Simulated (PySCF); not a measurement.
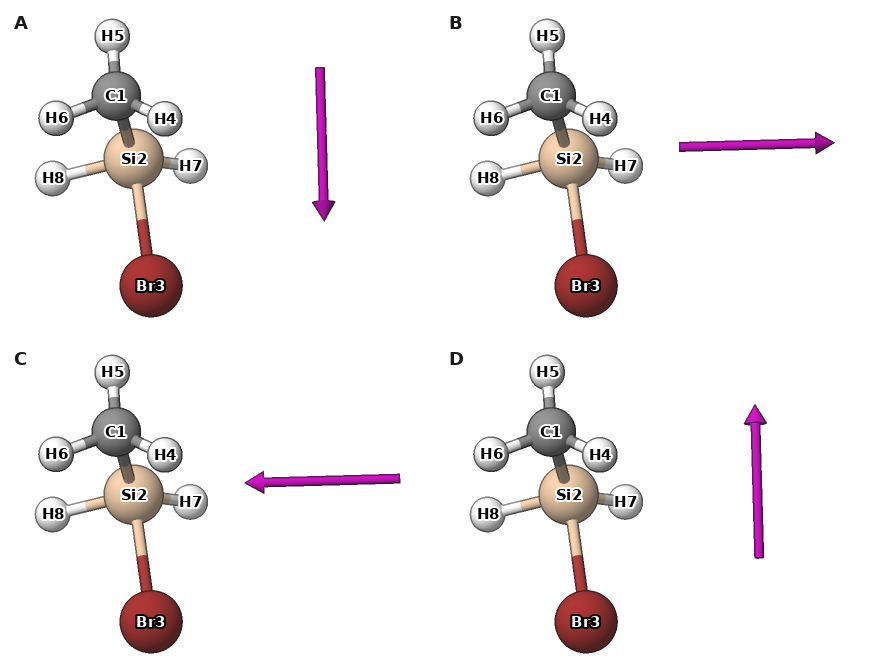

The same molecule four times, each with an arrow. Geometry: a frame of a GFN2-xTB molecular-dynamics simulation, not a minimum. Method: PBE0/def2-SVPD, gas phase (PySCF 2.14.0).

Which arrow points along the dipole moment, from the negative to the positive end?

Answer. D. The dipole moment is 3.31 D; it points from the side of Br3 to the side of H5 (the outermost atoms at the two ends).

The TDDFT PBE0/def2-SVPD run behind this (8 atoms in its input) needed 8 s of wall time on one thread (processor not recorded).
